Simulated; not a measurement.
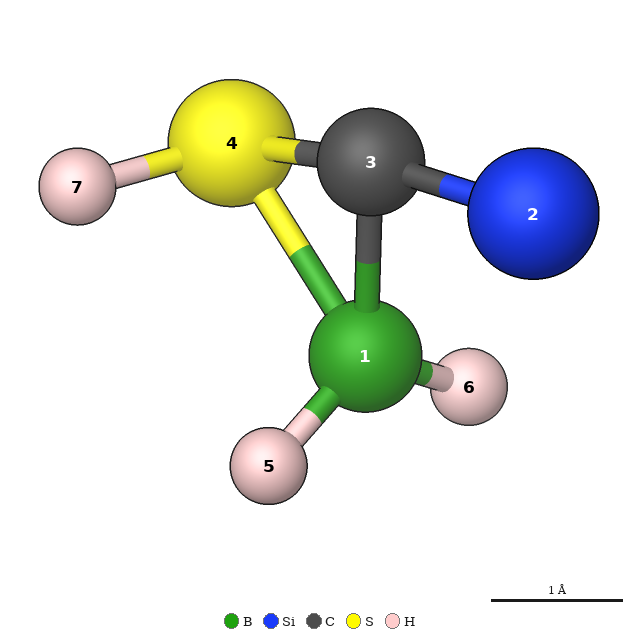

The view is orthographic, and the bar gives the scale. The computed structure is the end point of a PBE0-D4/def2-TZVP optimisation. No frequency run is at hand to confirm it as a minimum.

Give an XYZ file in the frame of the picture: x to the right, y up, z towards the viewer, origin at the mean of the atomic positions.

```xyz
7
CH3BSSi
B    0.26  -0.63  -0.25
Si   1.55   0.46   1.57
C    0.31   0.85   0.55
S   -0.76   1.00  -0.75
H   -0.48  -1.48   0.16
H    1.06  -0.87  -1.11
H   -1.94   0.67  -0.17
```

Time and hardware: the PBE0-D4/def2-TZVP run behind this (7 atoms in its input) needed 32 s of wall time on 2 threads of Arm Neoverse V2. The host was shared with other jobs. The program was a development build.
